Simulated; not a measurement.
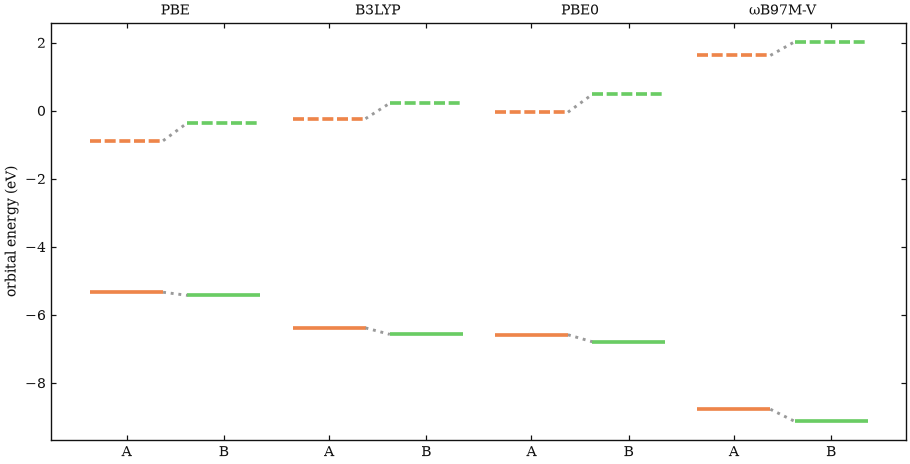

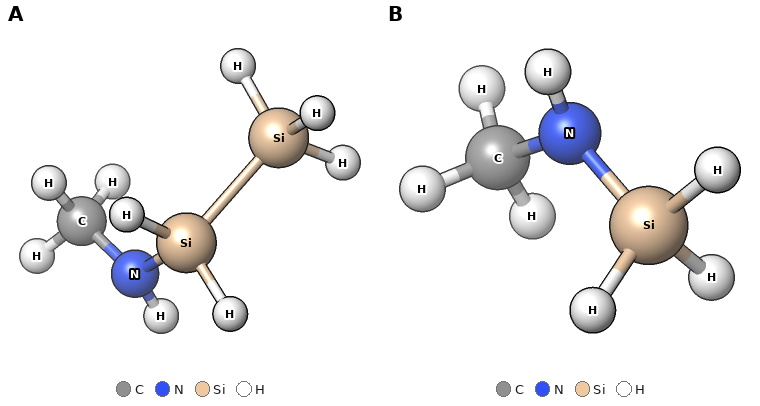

One change: A, CH₉NSi₂ (SMILES CN[SiH2][SiH3]), becomes B, CH₇NSi (SMILES CN[SiH3]). SiH₃ on Si is replaced by H. HOMO (solid) and LUMO (dashed) computed in def2-TZVPP at PBE0-D4/def2-TZVP geometries, both minima by their frequencies, gas phase. Empty levels above zero depend strongly on the basis.

What does the change do to HOMO and LUMO?

PBE: the HOMO falls by 0.09 eV, the LUMO rises by 0.52 eV, and the separation goes from 4.45 to 5.07 eV. B3LYP: the HOMO falls by 0.19 eV, the LUMO rises by 0.46 eV, and the separation goes from 6.15 to 6.79 eV. PBE0: the HOMO falls by 0.21 eV, the LUMO rises by 0.52 eV, and the separation goes from 6.54 to 7.27 eV. ωB97M-V: the HOMO falls by 0.36 eV, the LUMO rises by 0.40 eV, and the separation goes from 10.40 to 11.15 eV.

Do the functionals agree on the effect?

They agree on the direction for both levels; the HOMO shift lies between −0.36 and −0.09 eV and the LUMO shift between 0.40 and 0.52 eV, while the separations themselves differ by up to 6.1 eV between functionals.

Known limits of this run: one conformer of each flexible molecule.
